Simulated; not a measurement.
# NbVN2: what a guessed cell relaxes into, part 2 of 3

Aim: relax a trial structure of NbVN2 and see where it ends.

DFT PBE, scalar-relativistic, plane waves, PAW. The steps go on from the part before.

### Step 3. Rough relaxation on the coarse mesh

input.yaml

```yaml
crystal:
  lattice:
    - [3.2929686, 0.0, 0.0]
    - [-1.6464843, 2.85179446, 0.0]
    - [0.0, 0.0, 6.28320502]
  atoms:
    - { symbol: Nb, position: [0.33333333, 0.66666667, 0.5] }
    - { symbol: V, position: [0.66666667, 0.33333333, 0.0], spin: 2.0 }
    - { symbol: "N", position: [0.0, 0.0, 0.5] }
    - { symbol: "N", position: [0.66666667, 0.33333333, 0.5] }
basis:
  ecutwfc: 420
kpoints:
  mp_grid: { grid: [6, 6, 4] }
hamiltonian:
  xc: pbe
scf:
  occupations: { method: gaussian, width: 0.1 }
  lower_state_search: "off"
output:
  forces: true
  stress: true
  eigenvalues: true
  populations: true
magnetization:
  spin_polarized: true
relax:
  adjacent_minimum: "off"
  f_tol: 0.04
  max_steps: 70
  cell: { stress_tol: 0.4 }
```

The run is started by

```bash
$ dft run input.yaml --threads 1 --pin off --max-ram 2560MiB --backend cpu --events-out ev --progress --plain --runs-dir out
```

The program printed:

```text
Warning: RAYON_NUM_THREADS=1 ignored (pool sized by the plan → 1); use --threads N
Engine: dft, x86_64-unknown-linux-gnu
Pseudopotentials: kind: paw
Pseudopotential: Nb, paw, valence charge 13, recommended cutoff 420 eV (normal), Nb.paw
Pseudopotential: V, paw, valence charge 13, recommended cutoff 420 eV (normal), V.paw
Pseudopotential: N, paw, valence charge 5, recommended cutoff 420 eV (normal), N.paw
Functional definition: PBE
  parameter kappa = 0.804
  parameter beta = 0.06672455060314922
  exchange = pbe_x(kappa = kappa, mu = beta*pi^2/3)
  correlation = pbe_c(beta = beta)
Crystal: 4 atoms, lattice volume = 59.005 Å³
Basis set: ecut = 420 eV, 1161 PW (Γ), exchange–correlation on 48×48×90 points (8 copies of the dense FFT grid, shifted against one another)
Bands: 23, of which v1, the nominal top of the filled ones, is band 18 counted from 1 (17 counted from 0)
Symmetry: 12 space group operations
Space group: P-6m2 (ITA 187), of the structure as read, at distance tolerance 3.9e-5 Å
Magnetic group: BNS 187.209 (UNI 1439), of the structure as read, at distance tolerance 3.9e-5 Å
k-points: 21 of 144 (time reversal used)
Non-local potential: Nb, projectors of the file, l = 0: 3, l = 1: 2, l = 2: 2, l = 3: 1
Non-local potential: V, projectors of the file, l = 0: 3, l = 1: 2, l = 2: 3, l = 3: 1
Non-local potential: N, projectors of the file, l = 0: 2, l = 1: 2, l = 2: 1
PAW form: soft (Blöchl's): semilocal exchange-correlation on the pseudo side does not see the compensation charge
PAW one-centre angular grid: Nb, 590 points (default); XC on 64 Gauss nodes
PAW one-centre angular grid: V, 590 points (default); XC on 64 Gauss nodes
PAW one-centre angular grid: N, 110 points (default); XC on 64 Gauss nodes
Initial density: superposition of atomic densities (chi_scale 0.1, normalization cell, long waves kept (reshape's long-wave potential 0.49 eV rms))
Starting moments: Σ|m| = 2 μB on 1 of 4 sites
Initial wavefunctions: pseudopotential atomic-orbital guess
Functional: x = pbe(κ = 0.804, μ = 0.2195149727645171), c = pbe(β = 0.06672455060314922)
SCF iter   1: F=—  HF=-8231.305964 eV  |F-HF|=—  |Δ(HF+E_count)|=         —  Δρ=1.76e-1 (↑1.76e-1 ↓1.14e-1)  dr2=1.37e2  dr2_m=6.63e-1  M=2.722 μB ∫|m|=2.892 μB  β_m=1.00  ethr=3.10e-3  ⟨swp⟩=4.8  Hψ=3833  notcnv=0
preconditioner: auto → Kerker (q_TF=auto, 2.513 Å⁻¹)  [metal: Δε(μ)=0.004 eV  Ē_g=6.254 eV  σ=0.100 eV  W_gap=0.02  n_scr=22 (ndim 8)  ℏωp=21.6 eV  f_vac=0.000  D(μ)=8.04/eV (n_scr^D=134)]
spin=Collinear: Kerker preconditioning applied to the charge; magnetization (m = ρ↑ − ρ↓) channel mixes plain (no charge-response kernel on spin).
SCF iter   2: F=—  HF=-8227.553137 eV  |F-HF|=—  |Δ(HF+E_count)|=    3.75e0  Δρ=1.66e-1 (↑1.66e-1 ↓7.58e-2)  dr2=4.18e1  dr2_m=2.09e0  M=1.205 μB ∫|m|=1.320 μB  β_m=0.30  ethr=3.10e-3  ⟨swp⟩=3.6  Hψ=2545  notcnv=0  defer=17
SCF iter   3: F=—  HF=-8224.682450 eV  |F-HF|=—  |Δ(HF+E_count)|=    2.87e0  Δρ=2.70e-2 (↑2.70e-2 ↓2.16e-2)  dr2=4.19e0  dr2_m=3.49e-2  M=2.341 μB ∫|m|=2.509 μB  β_m=1.00  ethr=3.10e-3  ⟨swp⟩=2.7  Hψ=2247  notcnv=0  defer=27
SCF iter   4: F=—  HF=-8224.291539 eV  |F-HF|=—  |Δ(HF+E_count)|=   3.91e-1  Δρ=3.91e-2 (↑3.91e-2 ↓1.56e-2)  dr2=3.78e0  dr2_m=2.68e-1  M=2.971 μB ∫|m|=3.184 μB  β_m=1.00  ethr=3.10e-3  ⟨swp⟩=2.3  Hψ=1933  notcnv=0  defer=25
SCF iter   5: F=—  HF=-8224.072963 eV  |F-HF|=—  |Δ(HF+E_count)|=   2.19e-1  Δρ=1.03e-2 (↑1.03e-2 ↓9.60e-3)  dr2=5.01e-1  dr2_m=7.51e-3  M=3.090 μB ∫|m|=3.273 μB  β_m=1.00  ethr=3.10e-3  ⟨swp⟩=2.6  Hψ=1700  notcnv=0  defer=24
SCF iter   6: F=—  HF=-8224.095745 eV  |F-HF|=—  |Δ(HF+E_count)|=   2.28e-2  Δρ=1.62e-2 (↑1.62e-2 ↓7.14e-3)  dr2=3.76e-1  dr2_m=1.63e-2  M=3.085 μB ∫|m|=3.235 μB  β_m=0.30  ethr=1.39e-3  ⟨swp⟩=2.2  Hψ=1516  notcnv=0  defer=27
Mixer restart at iter 6: flushing history
spin-set hold released at iteration 6 (site moments contracting): the magnetisation degrees of freedom join the quasi-Newton model from the next iteration; the mixer history was flushed
SCF iter   7: F=—  HF=-8224.114012 eV  |F-HF|=—  |Δ(HF+E_count)|=   1.83e-2  Δρ=1.76e-2 (↑1.76e-2 ↓5.28e-3)  dr2=3.11e-1  dr2_m=6.20e-2  M=3.404 μB ∫|m|=3.583 μB  β_m=0.26  ethr=1.05e-3  ⟨swp⟩=2.2  Hψ=1328  notcnv=0  defer=26
SCF iter   8: F=—  HF=-8224.109734 eV  |F-HF|=—  |Δ(HF+E_count)|=   4.28e-3  Δρ=7.93e-3 (↑7.93e-3 ↓5.20e-3)  dr2=5.51e-2  dr2_m=1.80e-2  M=3.352 μB ∫|m|=3.524 μB  β_m=0.11  ethr=8.63e-4  ⟨swp⟩=2.1  Hψ=1226  notcnv=0  defer=25
SCF iter   9: F=—  HF=-8224.118328 eV  |F-HF|=—  |Δ(HF+E_count)|=   8.59e-3  Δρ=4.77e-3 (↑3.78e-3 ↓4.77e-3)  dr2=1.50e-2  dr2_m=5.12e-3  M=3.356 μB ∫|m|=3.522 μB  β_m=0.16  ethr=1.53e-4  ⟨swp⟩=1.7  Hψ=1036  notcnv=0  defer=24
SCF iter  10: F=—  HF=-8224.135667 eV  |F-HF|=—  |Δ(HF+E_count)|=   1.73e-2  Δρ=2.93e-3 (↑2.60e-3 ↓2.93e-3)  dr2=9.25e-3  dr2_m=1.98e-3  M=3.446 μB ∫|m|=3.623 μB  β_m=0.33  ethr=4.16e-5  ⟨swp⟩=1.5  Hψ=1042  notcnv=0  defer=22
SCF iter  11: F=—  HF=-8224.146807 eV  |F-HF|=—  |Δ(HF+E_count)|=   1.11e-2  Δρ=6.65e-3 (↑6.65e-3 ↓2.38e-3)  dr2=6.37e-2  dr2_m=7.19e-3  M=3.461 μB ∫|m|=3.663 μB  β_m=0.26  ethr=2.57e-5  ⟨swp⟩=2.2  Hψ=1788  notcnv=0  defer=19  recentre
SCF iter  12: F=—  HF=-8224.145148 eV  |F-HF|=—  |Δ(HF+E_count)|=   1.66e-3  Δρ=1.62e-3 (↑1.62e-3 ↓1.06e-3)  dr2=1.60e-3  dr2_m=5.98e-4  M=3.497 μB ∫|m|=3.699 μB  β_m=0.63  ethr=2.57e-5  ⟨swp⟩=2.0  Hψ=1120  notcnv=0  defer=19
SCF iter  13: F=—  HF=-8224.145628 eV  |F-HF|=—  |Δ(HF+E_count)|=   4.80e-4  Δρ=6.59e-4 (↑6.59e-4 ↓2.63e-4)  dr2=4.65e-4  dr2_m=6.14e-5  M=3.497 μB ∫|m|=3.709 μB  β_m=0.78  ethr=4.45e-6  ⟨swp⟩=2.4  Hψ=1432  notcnv=0  defer=19
SCF iter  14: F=—  HF=-8224.145725 eV  |F-HF|=—  |Δ(HF+E_count)|=   9.73e-5  Δρ=5.28e-4 (↑5.28e-4 ↓1.70e-4)  dr2=1.98e-4  dr2_m=5.29e-5  M=3.492 μB ∫|m|=3.706 μB  β_m=0.89  ethr=1.29e-6  ⟨swp⟩=2.0  Hψ=1135  notcnv=0  defer=19
SCF iter  15: F=—  HF=-8224.145756 eV  |F-HF|=—  |Δ(HF+E_count)|=   3.06e-5  Δρ=3.23e-4 (↑3.23e-4 ↓9.23e-5)  dr2=8.43e-5  dr2_m=1.72e-5  M=3.492 μB ∫|m|=3.707 μB  β_m=0.95  ethr=5.49e-7  ⟨swp⟩=1.7  Hψ=992  notcnv=0  defer=19
SCF iter  16: F=—  HF=-8224.145571 eV  |F-HF|=—  |Δ(HF+E_count)|=   1.84e-4  Δρ=1.67e-4 (↑1.67e-4 ↓7.97e-5)  dr2=1.78e-5  dr2_m=6.12e-6  M=3.492 μB ∫|m|=3.708 μB  β_m=0.84  ethr=2.34e-7  ⟨swp⟩=2.1  Hψ=1228  notcnv=0  defer=18
SCF iter  17: F=—  HF=-8224.145571 eV  |F-HF|=—  |Δ(HF+E_count)|=   2.08e-7  Δρ=3.25e-5 (↑1.89e-5 ↓3.25e-5)  dr2=1.75e-6  dr2_m=1.23e-7  M=3.493 μB ∫|m|=3.709 μB  β_m=0.90  ethr=4.95e-8  ⟨swp⟩=2.0  Hψ=1242  notcnv=0  defer=18
SCF iter  18: F=—  HF=-8224.145571 eV  |F-HF|=—  |Δ(HF+E_count)|=   3.05e-7  Δρ=1.91e-5 (↑1.91e-5 ↓9.97e-6)  dr2=5.13e-7  dr2_m=2.86e-8  M=3.492 μB ∫|m|=3.708 μB  β_m=0.86  ethr=4.86e-9  ⟨swp⟩=2.0  Hψ=1322  notcnv=0  defer=18
SCF iter  19: F=—  HF=-8224.145571 eV  |F-HF|=—  |Δ(HF+E_count)|=   1.39e-8  Δρ=1.66e-5 (↑1.66e-5 ↓6.15e-6)  dr2=5.04e-7  dr2_m=3.58e-8  M=3.493 μB ∫|m|=3.709 μB  β_m=0.75  ethr=1.43e-9  ⟨swp⟩=2.0  Hψ=1317  notcnv=0  defer=18
SCF iter  20: F=—  HF=-8224.145571 eV  |F-HF|=—  |Δ(HF+E_count)|=   1.84e-8  Δρ=1.08e-5 (↑1.08e-5 ↓2.22e-6)  dr2=1.98e-7  dr2_m=1.50e-8  M=3.492 μB ∫|m|=3.708 μB  β_m=0.72  ethr=1.40e-9  ⟨swp⟩=1.0  Hψ=945  notcnv=0  defer=18
iter 21 did not close the SCF: its close was put off until two iterations running show no level that it waits for move by more than its bar (scf_convergence_deferred on its scf_iter line)
SCF iter  21: F=-8224.145571 eV  HF=-8224.145571 eV  |F-HF|=7.71e-10  |Δ(HF+E_count)|=   6.04e-9  Δρ=9.85e-7 (↑9.85e-7 ↓6.70e-7)  dr2=1.92e-9  dr2_m=9.41e-11  M=3.492 μB ∫|m|=3.708 μB  β_m=0.74  ethr=2.78e-10  ⟨swp⟩=5.2  Hψ=3049  notcnv=0
iter 22 did not close the SCF: its close was put off until two iterations running show no level that it waits for move by more than its bar (scf_convergence_deferred on its scf_iter line)
SCF iter  22: F=-8224.145571 eV  HF=-8224.145571 eV  |F-HF|=7.62e-10  |Δ(HF+E_count)|=  4.64e-10  Δρ=8.04e-7 (↑8.04e-7 ↓3.04e-7)  dr2=1.00e-9  dr2_m=9.19e-11  M=3.492 μB ∫|m|=3.708 μB  β_m=0.87  ethr=5.33e-12  ⟨swp⟩=1.1  Hψ=2406  notcnv=0
SCF iter  23: F=-8224.145571 eV  HF=-8224.145571 eV  |F-HF|=2.36e-11  |Δ(HF+E_count)|=  1.36e-10  Δρ=1.95e-7 (↑1.95e-7 ↓9.25e-8)  dr2=3.88e-11  dr2_m=7.28e-12  M=3.492 μB ∫|m|=3.708 μB  ethr=2.78e-12  ⟨swp⟩=1.0  Hψ=2226  notcnv=0
the search or the solves at the SCF's close seem to have found levels that the self-consistency loop had missed (the run counts 2). By its estimate they hold under 1e-12 electrons; where the run keeps them, the occupations were computed again with them
SCF 1 converged in 23 iterations: F = -8224.145571 eV  dr2 = 3.88e-11
relax step   1: F+E_penalty+E_count = -8224.14557135 eV  Δ(F+E_penalty+E_count) = +0.000e0 eV  max|allowed force component| = 1.151e-16 eV/Å  Δτ_max = 0.0000 Å  P = +47.296 GPa  Ω = 59.005 Å³  (23 SCF iters, dr2 threshold 1.00e-7 eV, accepted)
[... from here on, the SCF cycles and remarks between the steps are left out ...]
relax step   2: F+E_penalty+E_count = -8226.25644157 eV  Δ(F+E_penalty+E_count) = -2.111e0 eV  max|allowed force component| = 6.849e-16 eV/Å  Δτ_max = 0.0000 Å  P = +19.188 GPa  Ω = 63.418 Å³  energy of the carried Pulay correction = -7.861e-3 eV  (14 SCF iters, dr2 threshold 4.00e-7 eV, accepted)
relax step   3: F+E_penalty+E_count = -8227.23836336 eV  Δ(F+E_penalty+E_count) = -9.819e-1 eV  max|allowed force component| = 7.903e-16 eV/Å  Δτ_max = 0.0000 Å  P = +5.567 GPa  Ω = 64.228 Å³  energy of the carried Pulay correction = -8.719e-3 eV  (12 SCF iters, dr2 threshold 4.00e-7 eV, accepted)
relax step   4: F+E_penalty+E_count = -8227.80163684 eV  Δ(F+E_penalty+E_count) = -5.633e-1 eV  max|allowed force component| = 3.903e-16 eV/Å  Δτ_max = 0.0000 Å  P = -0.212 GPa  Ω = 62.940 Å³  energy of the carried Pulay correction = -5.878e-3 eV  (10 SCF iters, dr2 threshold 4.00e-7 eV, accepted)
relax step   5: F+E_penalty+E_count = -8228.31053674 eV  Δ(F+E_penalty+E_count) = -5.089e-1 eV  max|allowed force component| = 5.889e-16 eV/Å  Δτ_max = 0.0000 Å  P = -3.203 GPa  Ω = 60.703 Å³  energy of the carried Pulay correction = -1.254e-3 eV  (11 SCF iters, dr2 threshold 4.00e-7 eV, accepted)
relax step   6: F+E_penalty+E_count = -8228.84778475 eV  Δ(F+E_penalty+E_count) = -5.372e-1 eV  max|allowed force component| = 2.969e-16 eV/Å  Δτ_max = 0.0000 Å  P = -4.803 GPa  Ω = 57.997 Å³  energy of the carried Pulay correction = +4.426e-3 eV  (10 SCF iters, dr2 threshold 4.00e-7 eV, accepted)
relax step   7: F+E_penalty+E_count = -8229.47200824 eV  Δ(F+E_penalty+E_count) = -6.242e-1 eV  max|allowed force component| = 1.764e-16 eV/Å  Δτ_max = 0.0000 Å  P = -5.784 GPa  Ω = 55.066 Å³  energy of the carried Pulay correction = +1.080e-2 eV  (13 SCF iters, dr2 threshold 4.00e-7 eV, accepted)
relax step   8: F+E_penalty+E_count = -8230.25983411 eV  Δ(F+E_penalty+E_count) = -7.878e-1 eV  max|allowed force component| = 1.706e-16 eV/Å  Δτ_max = 0.0000 Å  P = -5.774 GPa  Ω = 52.043 Å³  energy of the carried Pulay correction = +1.769e-2 eV  (15 SCF iters, dr2 threshold 4.00e-7 eV, accepted)
relax step   9: F+E_penalty+E_count = -8231.05384354 eV  Δ(F+E_penalty+E_count) = -7.940e-1 eV  max|allowed force component| = 1.206e-16 eV/Å  Δτ_max = 0.0000 Å  P = -2.204 GPa  Ω = 48.984 Å³  energy of the carried Pulay correction = +2.502e-2 eV  (18 SCF iters, dr2 threshold 4.00e-7 eV, accepted)
relax step  10: F+E_penalty+E_count = -8231.51677439 eV  Δ(F+E_penalty+E_count) = -4.629e-1 eV  max|allowed force component| = 8.493e-17 eV/Å  Δτ_max = 0.0000 Å  P = +9.093 GPa  Ω = 46.085 Å³  energy of the carried Pulay correction = +3.236e-2 eV  (14 SCF iters, dr2 threshold 4.00e-7 eV, accepted)
relax step  11: F+E_penalty+E_count = -8231.56807736 eV  Δ(F+E_penalty+E_count) = -5.130e-2 eV  max|allowed force component| = 2.588e-17 eV/Å  Δτ_max = 0.0000 Å  P = +2.551 GPa  Ω = 47.174 Å³  energy of the carried Pulay correction = +2.980e-2 eV  (12 SCF iters, dr2 threshold 4.00e-7 eV, accepted)
relax step  12: F+E_penalty+E_count = -8231.57141917 eV  Δ(F+E_penalty+E_count) = -3.342e-3 eV  max|allowed force component| = 5.019e-17 eV/Å  Δτ_max = 0.0000 Å  P = +0.007 GPa  Ω = 47.636 Å³  energy of the carried Pulay correction = +2.872e-2 eV  (11 SCF iters, dr2 threshold 4.00e-7 eV, accepted)
relax step  13: F+E_penalty+E_count = -8231.73596814 eV  Δ(F+E_penalty+E_count) = -1.645e-1 eV  max|allowed force component| = 6.206e-17 eV/Å  Δτ_max = 0.0000 Å  P = +3.532 GPa  Ω = 47.636 Å³  stress off target by 5.54e0 GPa  SCF on the basis re-selected at this cell (its energy is not comparable with the rows above)  (8 SCF iters)
relax step  14: F+E_penalty+E_count = -8231.74976273 eV  Δ(F+E_penalty+E_count) = -1.379e-2 eV  max|allowed force component| = 1.442e-17 eV/Å  Δτ_max = 0.0000 Å  P = +0.566 GPa  Ω = 48.290 Å³  energy of the carried Pulay correction = -1.495e-3 eV  (11 SCF iters, dr2 threshold 4.00e-7 eV, accepted)
relax step  15: F+E_penalty+E_count = -8231.74973005 eV  Δ(F+E_penalty+E_count) = +3.268e-5 eV  max|allowed force component| = 3.437e-17 eV/Å  Δτ_max = 0.0000 Å  P = +0.021 GPa  Ω = 48.411 Å³  energy of the carried Pulay correction = -1.771e-3 eV  (10 SCF iters, dr2 threshold 4.00e-7 eV, accepted)
relax step  16: F+E_penalty+E_count = -8231.75157552 eV  Δ(F+E_penalty+E_count) = -1.845e-3 eV  max|allowed force component| = 5.663e-17 eV/Å  Δτ_max = 0.0000 Å  P = +0.081 GPa  Ω = 48.411 Å³  stress off target by 1.03e-1 GPa  SCF on the basis re-selected at this cell (its energy is not comparable with the rows above)  (5 SCF iters)
basis re-selected at this cell: Δ(F+E_penalty+E_count) = -1.845e-3 eV, ΔP = +0.060 GPa vs the last step (what re-selecting the basis moved, of the pressure what is left beyond the Pulay correction that the steps carried, after the strain that the cell walked since its last selection, with what the two solves' SCF thresholds leave and, on support functions, any second-order correction that the steps lacked; it is no measure of the basis error at this ecutwfc). This SCF's stress stands 1.03e-1 GPa from its target on what of the cell is left free (relax.cell.stress_tol is 4.00e-1 GPa) and its largest allowed force component is 5.66e-17 eV/Å (relax.f_tol is 4.00e-2 eV/Å): within both
SCF converged after 5 iterations
Magnetization: 0.0000 μB (18.0000 up, 18.0000 down)
Absolute magnetization: 0.0000 μB (∫|ρ↑−ρ↓|, with the PAW one-centre terms)
Spin contamination: 0.0000 ħ² per cell (⟨S²⟩ above its minimum at these occupations)
Per-site moments (μB) at R_I (Å): [(1.53193885672411e-6, 0.9283768405043235), (-5.757780019181459e-6, 0.7587231078963875), (3.1520888114223027e-6, 0.9283768405043235), (1.85346179192872e-6, 0.7587231078963875)]
Free energy (F): -8231.751576 eV
Harris-Foulkes:  -8231.751576 eV  (|F-HF|=9.57e-10)
Internal energy: -8231.744015 eV  (E = F + TS)
E sigma→0 (E₀):  -8231.747795 eV
Entropy (-TS):   -0.007561 eV (-1.890 meV/atom)
Fermi energy:    13.760009 eV
--- Per-component energies (eV) ---
  E_band       = -259.647263
  E_kinetic    = 986.175047
  E_local      = -2274.043014  (includes V_loc(G=0)·N_el)
  E_nonlocal   = 164.640490
  E_hartree    = 866.579263
  E_xc         = -424.386344
  E_vxc        = -528.770820  (∫ρ·V_xc dr)
  E_paw        = -4438.606895  (= ΣΔE_a)
  E_vpaw       = -340.808674  (= ΣTr[D̂ρ^β])
  E_aug_tail   = 0.000444  (compensation charges beyond the density's cutoff)
  E_ewald      = -3112.103005
  E_smearing   = -0.007561  (= −TS)
  E_closure    = 0.000000  (closes the sum)
  Σ components = -8231.751576   (vs F -8231.751576, Δ=0.00e0)
--- Forces (eV/Å), atoms counted from 1 ---
  atom   1  Nb    -0.00000000     0.00000000     0.00000000
  atom   2  V      0.00000000    -0.00000000     0.00000000
  atom   3  N      0.00000000     0.00000000     0.00000000
  atom   4  N      0.00000000     0.00000000     0.00000000
  max |Σ_I F_I| component: 3.25e-17 eV/Å
--- Stress (GPa, compression-positive) ---
        0.103051      -0.000000       0.000000
       -0.000000       0.103051       0.000000
        0.000000       0.000000       0.037530
  P = ⅓ Tr σ = 0.0812 GPa (0.812 kbar)
--- Band table (eV; the first three rows and the last of 42) ---
  k-point 0 ↑: bands = ["-50.6148", "-40.9569", "-24.5618", "-24.4703", "-24.4703", "-17.0384", "-17.0384", "-16.9691", "-2.8170", "1.9855", "7.3754", "7.3754", "10.4628", "10.5102", "13.0639", "13.0639", "13.2145", "13.2145", "13.6641", "14.9622", "14.9622", "16.1452", "16.1452"]
  k-point 1 ↑: bands = ["-50.6143", "-40.9554", "-24.5793", "-24.4676", "-24.4676", "-17.0373", "-17.0373", "-17.0141", "-2.4334", "2.2477", "7.1378", "7.1378", "8.7328", "10.6059", "12.7242", "12.7242", "13.2190", "13.2190", "13.6233", "15.4693", "15.4693", "16.6009", "16.6009"]
  k-point 2 ↑: bands = ["-50.6137", "-40.9539", "-24.5967", "-24.4648", "-24.4648", "-17.0587", "-17.0361", "-17.0361", "-2.0092", "2.6153", "6.9245", "6.9245", "7.3281", "10.0138", "12.3943", "12.3943", "13.2219", "13.2219", "15.5921", "16.3182", "16.3182", "16.4944", "16.7603"]
  k-point 20 ↓: bands = ["-50.6129", "-40.9464", "-24.6061", "-24.4774", "-24.4730", "-17.1382", "-17.1201", "-17.0363", "-0.1960", "0.5034", "6.9541", "7.4610", "9.6187", "9.9385", "12.0626", "12.8278", "13.4930", "13.9418", "13.9819", "16.0739", "16.1666", "16.6873", "16.7786"]
--- Relaxed structure (14 steps of the walk, 14 accepted, 2 SCFs on fresh bases) ---
  F+E_penalty+E_count = -8231.75157552 eV   max|allowed force component| = 5.663e-17 eV/Å   (the final SCF, on the basis selected at the relaxed cell)
  cell:  # Å, volume = 48.4108 Å³
    - [3.8981717729060774, 4.344113131590206e-34, 0.0]
    - [-1.9490858864530387, 3.3759157836520863, 0.0]
    - [0.0, 0.0, 3.6786574928309697]
  atoms:
    - { symbol: Nb, position: [0.33333333333333326, 0.6666666666666667, 0.5] }
    - { symbol: V, position: [0.6666666666666667, 0.33333333333333337, 0.0] }
    - { symbol: N, position: [-6.476300983873252e-17, 2.775557571902649e-17, 0.5] }
    - { symbol: N, position: [0.6666666666666667, 0.33333333333333337, 0.5] }
--- Löwdin populations: 4 sites ---
  site symbol       q [e]    m [muB]
     0     Nb     12.5040     0.0000
     1      V     12.2036    -0.0000
     2      N      5.5486     0.0000
     3      N      5.5491     0.0000
  spilling = 0.005411 (of n_electrons = 36.000000)
```

It took 2.5 min on 1 thread of Intel Xeon at 2.70GHz, shared host; peak memory 0.41 GiB.

The steps of the relaxation:

```csv
step,E - E(step 1) (eV/cell),largest force component (eV/Å),pressure (GPa),volume (Å³)
1,0.0000,0.0000,47.30,59.00
2,-2.1109,0.0000,19.19,63.42
3,-3.0928,0.0000,5.57,64.23
4,-3.6561,0.0000,-0.21,62.94
5,-4.1650,0.0000,-3.20,60.70
6,-4.7022,0.0000,-4.80,58.00
7,-5.3264,0.0000,-5.78,55.07
8,-6.1143,0.0000,-5.77,52.04
9,-6.9083,0.0000,-2.20,48.98
10,-7.3712,0.0000,9.09,46.09
11,-7.4225,0.0000,2.55,47.17
12,-7.4258,0.0000,0.01,47.64
13,-7.5904,0.0000,3.53,47.64
14,-7.6042,0.0000,0.57,48.29
15,-7.6042,0.0000,0.02,48.41
16,-7.6060,0.0000,0.08,48.41
```

Step 1 is the start. Steps 13, 16 each repeat the geometry before them on a plane-wave basis chosen anew, so the energy can jump there without any move.

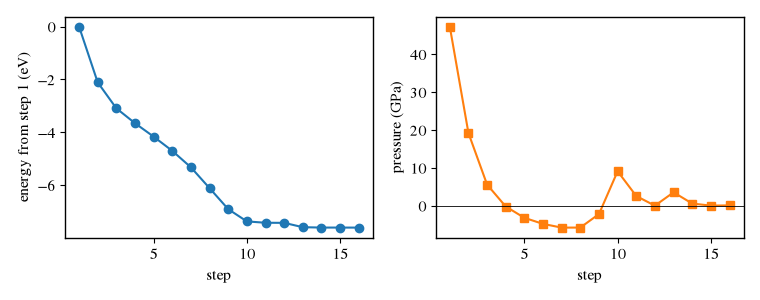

Energy and pressure along the relaxation.

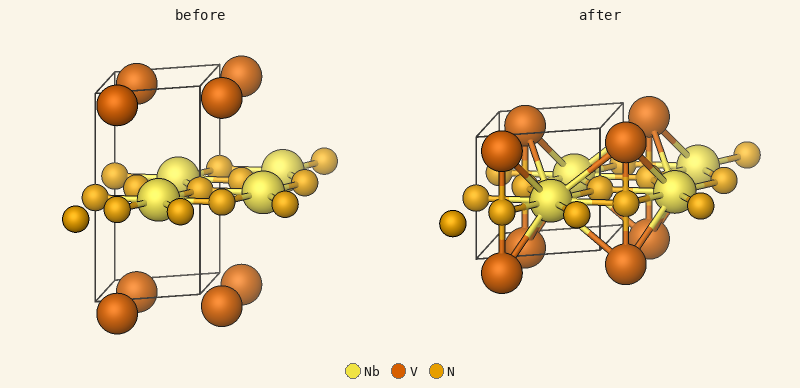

Before and after, at one scale.

|  | before | after | change |
| --- | --- | --- | --- |
| a (Å) | 3.293 | 3.898 | +18.4 % |
| b (Å) | 3.293 | 3.898 | +18.4 % |
| c (Å) | 6.283 | 3.679 | -41.5 % |
| volume (Å³/atom) | 14.75 | 12.10 | -18.0 % |
| shortest distance (Å) | 1.901 | 1.839 | -3.3 % |
| space group (0.01 Å) | P-6m2 | P-6m2 | same |

The run keeps the 12 symmetry operations of the start, so it could not have lowered the symmetry.

Site by site:

```csv
atom,Löwdin electrons
Nb1,12.50
V2,12.20
N3,5.55
N4,5.55
```

The Löwdin counts miss 0.20 of the 36 electrons, which the atomic orbitals do not span, so they are no charges.

(Part 2 of 3 ends here.)
